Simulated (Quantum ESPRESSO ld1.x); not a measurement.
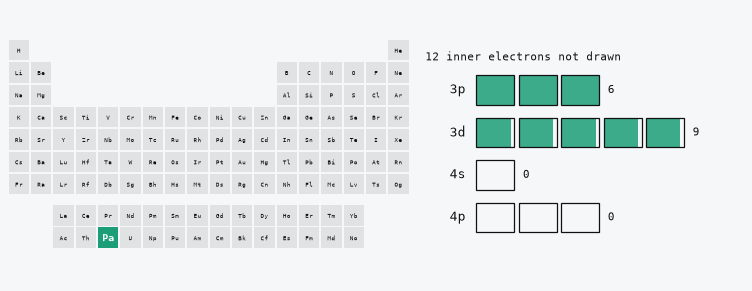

Fig. 1: Left, the place of protactinium in the periodic table; right, the outer shells as the input fills them: a box for each of the 2l + 1 orbitals, shaded by the share of the shell that is filled, with the electron count at the right.

Atomic calculation for Pa⁶⁴⁺

- system: the Pa⁶⁴⁺ ion in the configuration [Ar] 3d9 (3d3/2: 4, 3d5/2: 5).
- method: Dirac Kohn-Sham, revPBE, spin-unpolarised, spherical densities, point nucleus (Quantum ESPRESSO ld1.x 7.5)

### Results in brief

- outcome: converged
- total energy: −23542.4744 hartree
- kinetic energy: 29360.7831 hartree
- electron–nucleus energy: −56026.8780 hartree
- Hartree energy: 3432.7580 hartree
- exchange–correlation energy: −309.137536 hartree
- radius at density 0.001 e/bohr³: 0.51 bohr
- SCF iterations: 21
- hardware: 1 CPU thread, shared host
- wall time: 1.5 s

### The input
```
 &input
    atom='Pa',
    iswitch=1,
    rel=2,
    dft='REVPBE',
    config='[Ar] 3d9 4s0 4p0',
    rel_dist='energy',
    verbosity='high',
    lsmall=.true.,
    prefix='ld1',
    max_out_wfc=37,
    file_charge='ld1.rho',
 /
```

### Log
```
     Program LD1 v.7.5 starts

     --------------------------- All-electron run ----------------------------

     dirac relativistic calculation

     atomic number is 91.00
     dft =REVPBE   lsd =0 sic =0 latt =0  beta=0.20 tr2=1.0E-14
     Exchange-correlation= REVPBE
                           (   1   4   4   4   0   0   0)
     mesh =2141 r(mesh) = 100.39782 a.u. xmin = -8.00 dx = 0.00800
     1 Ry =  13.60569312 eV, c = 137.03599908

     n l j   nl                  e(Ry)          e(Ha)          e(eV)
     Spin orbit split results
     1 0 0.5 1S 1( 2.00)   -8602.168236434   -4301.084118217-117038.4612173
     2 0 0.5 2S 1( 2.00)   -1845.686550133    -922.843275067 -25111.8448024
     2 1 0.5 2P 1( 2.00)   -1791.604516482    -895.802258241 -24376.0212490
     2 1 1.5 2P 1( 4.00)   -1523.084827253    -761.542413627 -20722.6247599
     3 0 0.5 3S 1( 2.00)    -671.525255838    -335.762627919  -9136.5665553
     3 1 0.5 3P 1( 2.00)    -648.205938983    -324.102969491  -8819.2910863
     3 1 1.5 3P 1( 4.00)    -582.772584936    -291.386292468  -7929.0249511
     3 2 1.5 3D 1( 4.00)    -547.889168501    -273.944584251  -7454.4118920
     3 2 2.5 3D 1( 5.00)    -534.194371800    -267.097185900  -7268.0846907
     4 0 0.5 4S 1( 0.00)    -339.245972316    -169.622986158  -4615.6765925
     4 1 0.5 4P 1( 0.00)    -329.072998321    -164.536499160  -4477.2662302
     4 1 1.5 4P 1( 0.00)    -305.436436883    -152.718218441  -4155.6744288
     Averaged results
     1 0     1S 1( 2.00)   -8602.168236434   -4301.084118217-117038.4612173
     2 0     2S 1( 2.00)   -1845.686550133    -922.843275067 -25111.8448024
     2 1     2P 1( 6.00)   -1612.591390330    -806.295695165 -21940.4235896
     3 0     3S 1( 2.00)    -671.525255838    -335.762627919  -9136.5665553
     3 1     3P 1( 6.00)    -604.583702952    -302.291851476  -8225.7803295
     3 2     3D 1( 9.00)    -539.672290481    -269.836145240  -7342.6155713
     4 0     4S 1( 0.00)    -339.245972316    -169.622986158  -4615.6765925
     4 1     4P 1( 0.00)    -313.315290696    -156.657645348  -4262.8716959

     final scf error:  7.2E-15 reached in  21 iterations

     Etot =  -47084.948788 Ry,  -23542.474394 Ha, -640623.363925 eV

     Ekin =   58721.566190 Ry,   29360.783095 Ha,  798947.609288 eV
     Encl = -112053.755987 Ry,  -56026.877993 Ha,-1524569.017235 eV
     Eh   =    6865.516080 Ry,    3432.758040 Ha,   93410.104910 eV
     Exc  =    -618.275071 Ry,    -309.137536 Ha,   -8412.060888 eV

     normalization and overlap integrals

     s(1S/1S) =  1.000000  <r> =   0.0139  <r2> =    0.0003  r(max) =   0.0083
     LC norm =  0.87550645 + SC norm =  0.12449355 =  1.00000000
     s(1S/2S) = -0.000000
     s(1S/3S) = -0.000000
     s(1S/4S) =  0.000000
     s(2S/2S) =  1.000000  <r> =   0.0573  <r2> =    0.0040  r(max) =   0.0491
     LC norm =  0.97058259 + SC norm =  0.02941741 =  1.00000000
     s(2S/3S) =  0.000000
     s(2S/4S) = -0.000000
     s(2P/2P) =  1.000000  <r> =   0.0464  <r2> =    0.0027  r(max) =   0.0359
     LC norm =  0.97051574 + SC norm =  0.02948426 =  1.00000000
     s(2P/3P) =  0.000000
     s(2P/4P) =  0.000000
     s(2P/2P) =  1.000000  <r> =   0.0565  <r2> =    0.0039  r(max) =   0.0442
     LC norm =  0.97491878 + SC norm =  0.02508122 =  1.00000000
     s(2P/3P) =  0.000000
     s(2P/4P) =  0.000000
     s(3S/3S) =  1.000000  <r> =   0.1459  <r2> =    0.0245  r(max) =   0.1377
     LC norm =  0.98942238 + SC norm =  0.01057762 =  1.00000000
     s(3S/4S) =  0.000000
     s(3P/3P) =  1.000000  <r> =   0.1368  <r2> =    0.0219  r(max) =   0.1271
     LC norm =  0.98950082 + SC norm =  0.01049918 =  1.00000000
     s(3P/4P) =  0.000000
     s(3P/3P) =  1.000000  <r> =   0.1533  <r2> =    0.0272  r(max) =   0.1433
     LC norm =  0.99071043 + SC norm =  0.00928957 =  1.00000000
     s(3P/4P) =  0.000000
     s(3D/3D) =  1.000000  <r> =   0.1316  <r2> =    0.0202  r(max) =   0.1100
     LC norm =  0.99090135 + SC norm =  0.00909865 =  1.00000000
     s(3D/3D) =  1.000000  <r> =   0.1365  <r2> =    0.0216  r(max) =   0.1145
     LC norm =  0.99120560 + SC norm =  0.00879440 =  1.00000000
     s(4S/4S) =  1.000000  <r> =   0.2850  <r2> =    0.0917  r(max) =   0.2851
     LC norm =  0.99497545 + SC norm =  0.00502455 =  1.00000000
     s(4P/4P) =  1.000000  <r> =   0.2790  <r2> =    0.0886  r(max) =   0.2784
     LC norm =  0.99504848 + SC norm =  0.00495152 =  1.00000000
     s(4P/4P) =  1.000000  <r> =   0.3016  <r2> =    0.1033  r(max) =   0.3040
     LC norm =  0.99544489 + SC norm =  0.00455511 =  1.00000000

     LC charge = 26.37320619 + SC charge =  0.62679381 = 27.00000000

     ------------------------ End of All-electron run ------------------------
```

### Orbitals

```
orbital  occupation  energy (eV)  ⟨r⟩ (bohr)  outer maximum (bohr)
     1s           2    −117038.5     0.01386               0.00830
     2s           2     −25111.8     0.05727                0.0491
  2p1/2           2     −24376.0     0.04644                0.0359
  2p3/2           4     −20722.6     0.05645                0.0442
     3s           2      −9136.6      0.1459                 0.138
  3p1/2           2      −8819.3      0.1368                 0.127
  3p3/2           4      −7929.0      0.1533                 0.143
  3d3/2           4      −7454.4      0.1316                 0.110
  3d5/2           5      −7268.1      0.1365                 0.115
     4s           0      −4615.7      0.2850                 0.285
  4p1/2           0      −4477.3      0.2790                 0.278
  4p3/2           0      −4155.7      0.3016                 0.304
```

### Slater integrals of the outer shells (hartree)

```csv
integral,value
"F0(4p3/2,4p3/2)",2.9703
"F2(4p3/2,4p3/2)",1.5216
"F0(4p3/2,4p1/2)",3.0812
"F2(4p3/2,4p1/2)",1.5564
"G0(4p3/2,4p1/2)",2.8755
"G2(4p3/2,4p1/2)",1.4962
"F0(4p3/2,4s1/2)",3.0499
"G1(4p3/2,4s1/2)",1.9988
"F0(4p3/2,3d5/2)",3.7518
"F2(4p3/2,3d5/2)",1.1225
"G1(4p3/2,3d5/2)",0.3568
"G3(4p3/2,3d5/2)",0.3664
"F0(4p3/2,3d3/2)",3.7802
"F2(4p3/2,3d3/2)",1.0979
```

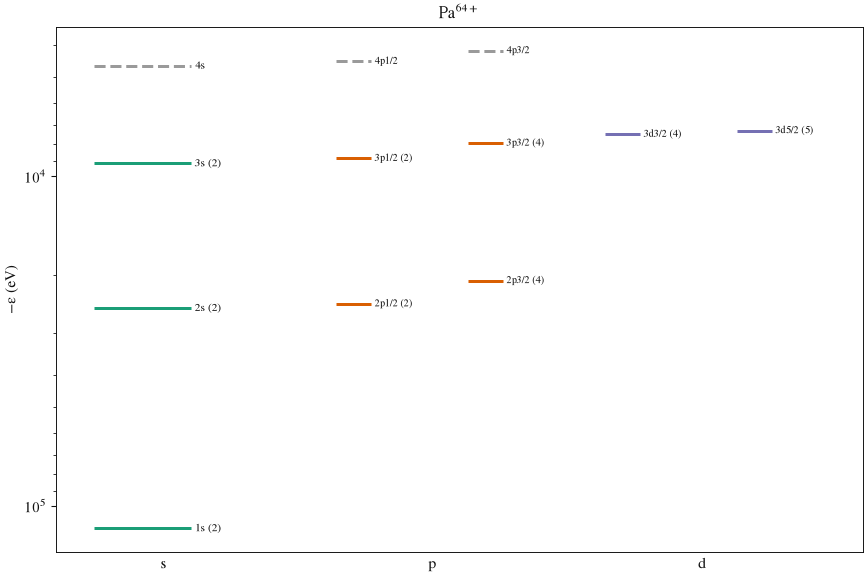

Fig. 2: The occupied levels and a few empty ones, on a logarithmic scale of binding energy, are drawn (occupations in brackets, the lower j at the left of each column, empty levels dashed). The highest occupied level is 3d5/2 at −7268 eV. The highest 4 occupied levels, from the top down, are 3d5/2 (−7268 eV), 3d3/2 (−7454 eV), 3p3/2 (−7929 eV), 3p1/2 (−8819 eV). The lowest empty level drawn is 4s at −4616 eV. Spin-orbit splittings: 4p 321.6 eV, 3d 186.3 eV, 3p 890.3 eV, 2p 3653 eV.

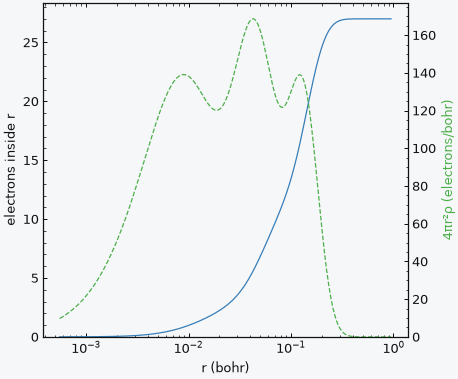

Fig. 3: The number of electrons inside radius r (solid) and the radial density 4πr²ρ (dashed). The count levels off at 27 electrons. Half of them lie within 0.100 bohr, 90 % within 0.195 bohr and 99 % within 0.280 bohr. The radial density has minima at 0.0188 and 0.0819 bohr, where the count stands at 2.1 and 11.2; these part the shells that the density resolves.

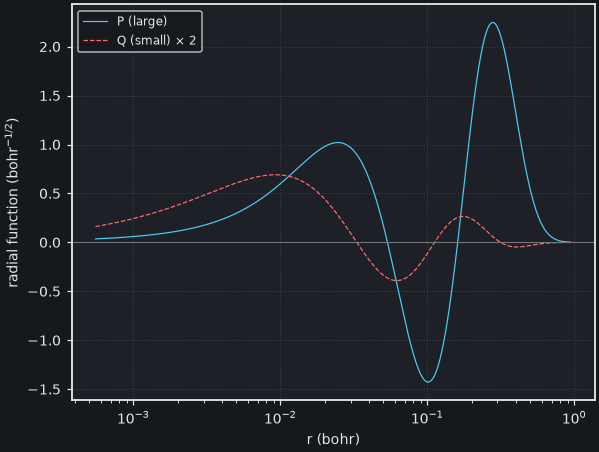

Fig. 4: The large and small radial components of the 4p1/2 spinor. The spinor has κ = 1: the large component has l = 1 and 2 radial nodes (r = 0.0535 and 0.161 bohr), the small one has l = 0. The small component carries 0.50 % of the norm; ⟨r⟩ = 0.279 bohr and the eigenvalue is −4477 eV.
